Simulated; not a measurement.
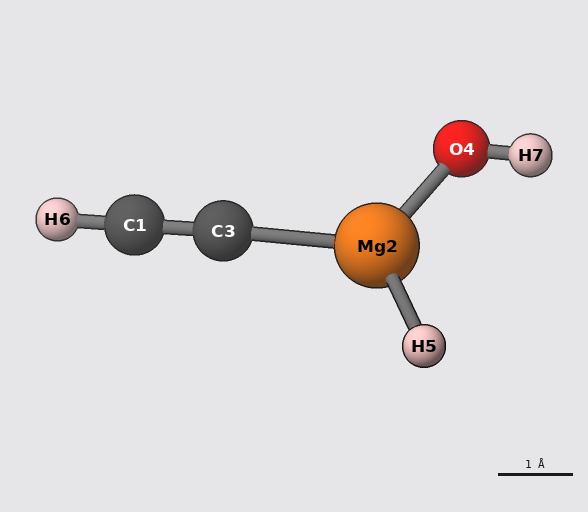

The atoms are numbered. The species has charge −1 and is a spin singlet. Computed geometry: PBE0-D4/def2-TZVPD optimisation. No frequency run is at hand to confirm it as a minimum.

Q: How are the neighbours of atom 3 arranged?

A: C3 has 2 neighbours (C1 at 1.22, Mg2 at 2.13 Å); the arrangement is linear.

Q: How are the neighbours of atom 4 arranged?

A: O4 has 2 neighbours (Mg2 at 1.89, H7 at 0.96 Å); the arrangement is bent.

Q: What is the geometry at Mg2?

A: Mg2 has 3 neighbours (C3 at 2.13, O4 at 1.89, H5 at 1.79 Å); the arrangement is trigonal planar.

Q: How are the neighbours of atom 1 arranged?

A: C1 has 2 neighbours (C3 at 1.22, H6 at 1.07 Å); the arrangement is linear.

Cost: the PBE0-D4/def2-TZVPD run behind this (7 atoms in its input) took 4.1 min of wall time on 2 threads of Arm Neoverse V2. The host was shared with other jobs. The program was a development build.
